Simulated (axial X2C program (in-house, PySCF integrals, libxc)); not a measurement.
Run report: NhS⁻, relativistic diatomic calculation

System: NhS⁻, single determinant with Ω = 0. The distance is the PBE0 minimum at charge −1.
Method: expectation values, HF and Kohn-Sham, two-component X2C with atomic mean-field Coulomb and Gaunt terms, Nh dyall-acv3z, S dyall-av3z (cores contracted) (axial X2C program (in-house, PySCF integrals, libxc)).

**Input**
```
{"zs": [113, 16], "q": -1, "bas": ["dyall-acv3z", "dyall-av3z"], "r0": 2.3, "levels": ["PBE0", "HF", "PBE", "r2SCAN", "TPSSh"], "nst": 3}
```

The line is the task of a batch: nuclear charges, charge, bases, the levels to run, a first guess of the distance and further settings. This report covers the levels named above. The log is that of the reference distance, started from orbitals converged before.

The run was one of a batch that the task file lists, launched with:
```bash
python <driver script> task.json out
```

**The program's output**
```
two-component X2C + atomic mean field  PBE0
basis functions 260  fitting functions 1307  grid points 5081
iter        total energy     max residual
   1     -48836.091181654     1.56e-05
   2     -48836.091181634     2.96e-05
   3     -48836.091181669     4.50e-06
   4     -48836.091181671     1.50e-06
converged
one-electron -66279.49623628  Coulomb 17881.21913936  exact exchange -186.20699638  xc functional -575.69617401  nuclear repulsion 388.60779746  atomic mean-field constant -64.51871182
```

**Expectation values by level of theory**

| quantity | PBE0 | HF | PBE | r2SCAN | TPSSh |
| --- | --- | --- | --- | --- | --- |
| effective field for an electron dipole moment (GV/cm) | – | – | – | – | – |
| field gradient at the first nucleus (a.u.) | −26.7 | −34.3 | −23.8 | −26.8 | −26.1 |
| field gradient at the second nucleus (a.u.) | 1.57 | 2.29 | 1.31 | 1.35 | 1.48 |
| A∥/gI, first nucleus (MHz) | – | – | – | – | – |
| A∥/gI, second nucleus (MHz) | – | – | – | – | – |

Each column comes from one determinant, in a basis with contracted cores. A dash marks a value that vanishes by symmetry, wasn't computed or didn't converge. The spread over the levels shows only part of the uncertainty.

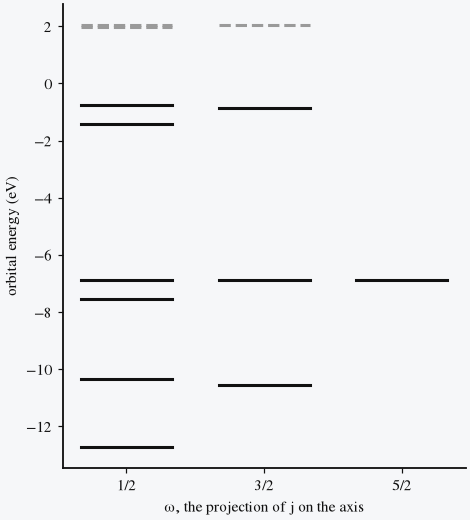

Orbital energies (PBE0) near the frontier at 2.46 Å, filled (solid) and empty (dashed); the Kramers partners at −ω are degenerate and not drawn. The highest filled spinor (1/2; 74 % S p, 12 % Nh p) lies at −0.74 eV, the lowest empty one (1/2; 92 % Nh p, 8 % Nh s) at 1.98 eV.

**Summary**

```
   quantity                                                                 value
    outcome                                                             converged
   hardware  1 thread of Arm Neoverse N1, 16 GiB of memory available, shared host
  wall time                                                                 7.7 s
peak memory                                                              0.55 GiB
```
